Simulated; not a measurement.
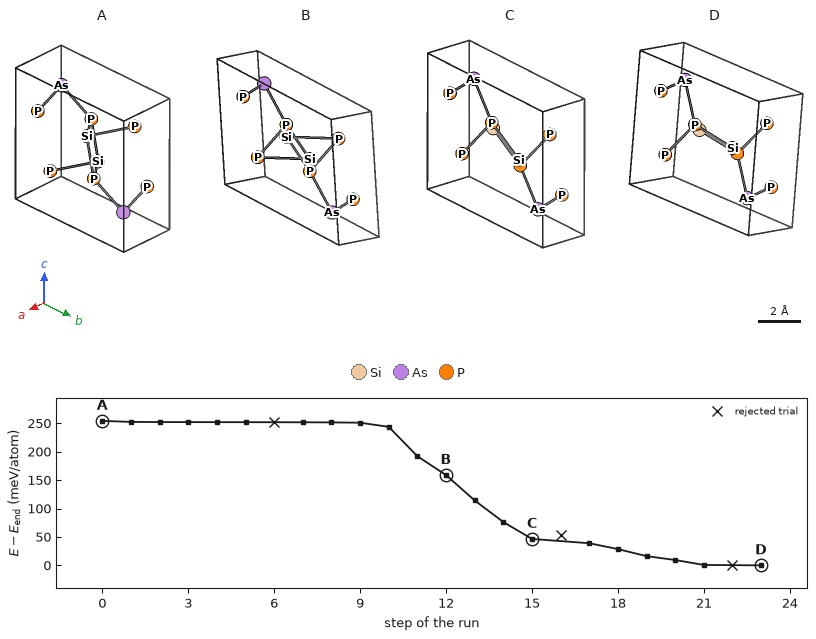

Frames of a relaxation of a crystal of SiAsP$_{3}$ (built on the CoNiO3-2 type type), marked on the history of the run. The picture is a ball-and-stick view of the cell of the calculation, reduced to other axes, seen slightly off an axis. Lengths and directions refer to the drawn axes.

Method: DFT, r2SCAN+rVV10, plane waves, PAW.

Input file:
```yaml
crystal:
  lattice:
    - [6.0054302774, -0.0248169639, -0.0333441413]
    - [-2.9592873092, 5.3390551463, -0.0255913311]
    - [-2.9840798762, -1.7674403822, 5.5110402624]
  atoms:
    - { symbol: Si, position: [0.6963595098, 0.8447352256, 0.5451886093] }
    - { symbol: Si, position: [0.3036424009, 0.1552671674, 0.4548114596] }
    - { symbol: As, position: [0.7203565144, 0.357013216, 0.0843103651] }
    - { symbol: As, position: [0.2796419305, 0.6429833887, 0.9156903279] }
    - { symbol: P, position: [0.8111090935, 0.770078495, 0.2593565666] }
    - { symbol: P, position: [0.5039091187, 0.9598255062, 0.7365022508] }
    - { symbol: P, position: [0.7770069407, 0.551271176, 0.7427640327] }
    - { symbol: P, position: [0.222992329, 0.4487298968, 0.2572365118] }
    - { symbol: P, position: [0.4960891646, 0.0401737037, 0.2634974435] }
    - { symbol: P, position: [0.1888909979, 0.2299212246, 0.7406434326] }
kpoints:
  mp_grid: { grid: [6, 4, 4] }
hamiltonian:
  xc: r2scan
  dispersion: rvv10
scf:
  occupations: { method: fermi_dirac, width: 0.03 }
relax:
  f_tol: 0.01
  cell: {}
  max_steps: 120
```

Command:
```bash
dft run input.yaml --threads 4 --pin off --max-ram 4608MiB --backend cpu --events-out ev --progress --plain --runs-dir out
```

Describe the path.

Answer. The run was cut off at its time limit before the relaxation converged, so the last structure is only a point on the way. After 20 accepted moves (23 points after the start) the energy has fallen by 254 meV per atom. The largest force component goes from 0.16 to 0.2 eV/Å. The pressure goes from 0.66 to −0.31 GPa. The line search rejected the trial steps at points 6, 16, 22 of the run, counted from 0. The largest moves relative to the cell, 1.38 Å, are those of P5 and P10. P5 goes roughly along [0 1 1]. Largest moves by element: P 1.38 Å, As 0.56 Å, Si 0.38 Å. Cell: a 6.006 → 5.758 Å (−4.1 %), b 6.104 → 6.515 Å (+6.7 %), c 6.505 → 6.934 Å (+6.6 %), α 118.0° → 112.1°, β 90.2° → 77.4°, γ 119.2° → 122.4°. Volume +16.0 %. Near-neighbour distances that change, for instance: As3–P10 2.591 → 4.251 Å, P5–P6 3.395 → 2.154 Å, As3–P7 2.621 → 3.677 Å, As3–P6 2.587 → 3.626 Å. New near contacts form, among them: P5–P6 (3.39 → 2.15 Å), P9–P10 (3.39 → 2.15 Å). Near contacts open, among them: As3–P10 (2.59 → 4.25 Å), As3–P6 (2.59 → 3.63 Å), As3–P7 (2.62 → 3.68 Å), As4–P5 (2.59 → 4.25 Å). Bond angles that change, for instance: P8–Si1–P10 163.7° → 114.6°, P7–Si1–P10 102.3° → 140.2°, Si1–P7–Si2 97.6° → 77.2°. The space group stays P-1 (No. 2). Cost: 7.6 min on 4 threads of Arm Neoverse V1 (shared host), peak memory 1.4 GiB. From step 0 to 12: P atoms move most (0.52 Å), volume +0.5 %, energy −95.4 meV per atom. From step 12 to 15: P atoms move most (0.29 Å), volume +6.9 %, energy −112 meV per atom. From step 15 to 23: P atoms move most (0.50 Å), volume +8.0 %, energy −46.5 meV per atom.
